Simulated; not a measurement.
# Atomic motion in the optical modes of CdBr₂

CdBr₂ in the cubic space group Fm3̄m, with a = 6.861 Å. The arrows show how the atoms move in two of the vibrations at the zone centre; half a period later all arrows turn round. Modes computed with PBEsol by linear response (a plane-wave cutoff of 1388 eV and 8 × 8 × 8 k-points), at the computed lattice constants.

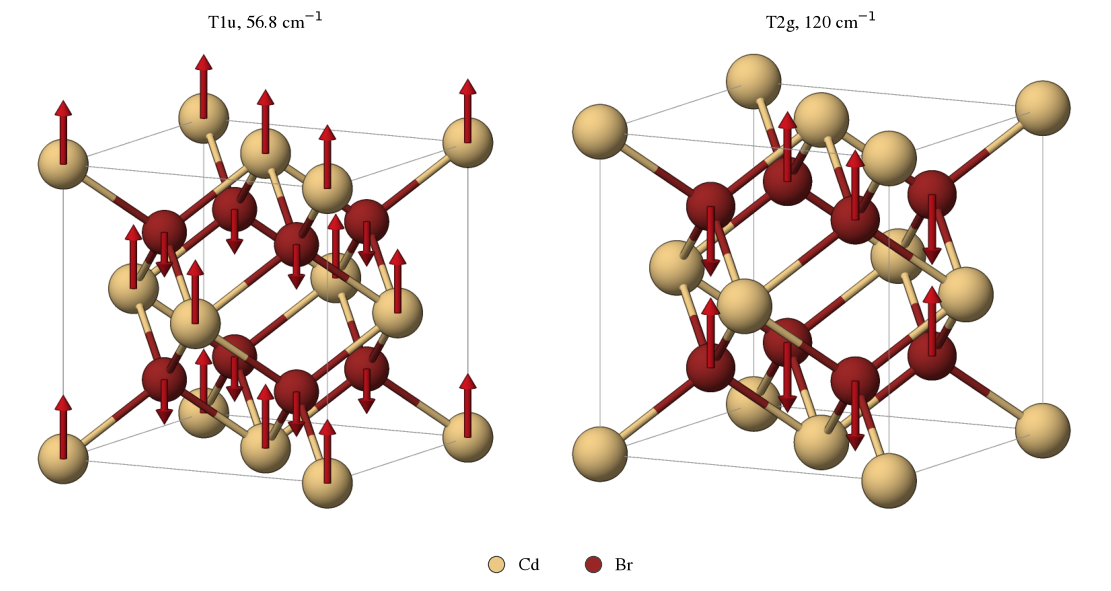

The T1u mode at 56.8 cm⁻¹ is threefold, so the motion can also point elsewhere; in it Cd has 59 % of the kinetic energy. It absorbs infrared light. The T2g mode at 120 cm⁻¹ is threefold, so the motion can also point elsewhere; in it the Cd atom stays at rest and the Br atoms move. It absorbs no infrared light. For polar vibrations these are the transverse frequencies; the longitudinal partner, which the crystal's own electric field lifts, lies higher.

The structure was drawn up for calculations; no measured crystal of this kind stands behind it.

Measured cost: 2.5 min on 4 threads of Arm Neoverse V2, shared host (DFPT phonons, PBEsol, CdBr2, 3 atoms, k-mesh 8×8×8, cutoff 1387.8 eV).
